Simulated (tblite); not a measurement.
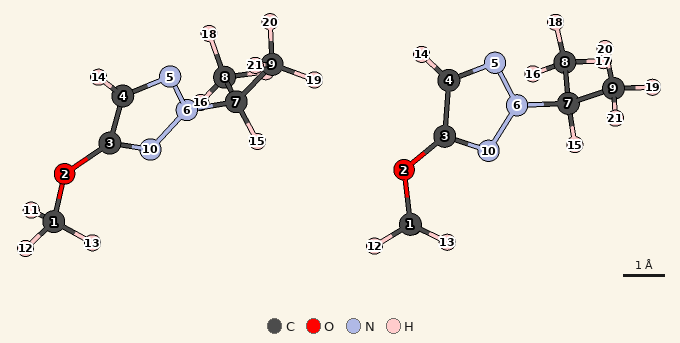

Two geometries of C6H11N3O, drawn at one scale. One is the start of a relaxation, the other its converged end. Style: ball-and-stick. Shown from a free direction.

These are results of GFN2-xTB geometry optimisation, gas phase in tblite, not measurements. 

**Which geometry has the lower energy?**

The right one is the relaxed one. The atom that moves furthest after the best rigid fit is H21 (1.40 Å). Largest moves by element: H 1.40 Å, N 0.73 Å, C 0.72 Å, O 0.10 Å. Among the contacts that change: C8–H18 1.138 → 1.087 Å, C8–H17 1.133 → 1.086 Å, C7–C8 1.485 → 1.526 Å, C4–H14 1.107 → 1.068 Å. Among the angles between lasting bonds that change: N5–N6–N10 106.6° → 114.9°, C3–N10–N6 112.3° → 104.3°, C7–N6–N10 129.8° → 122.1°. Among other motions, torsion angles change about C7–C9 by about 45°, N6–C7 by about 40°, C1–O2 by about 25°. The energy falls by 22.6 kcal/mol in 168 geometry steps.
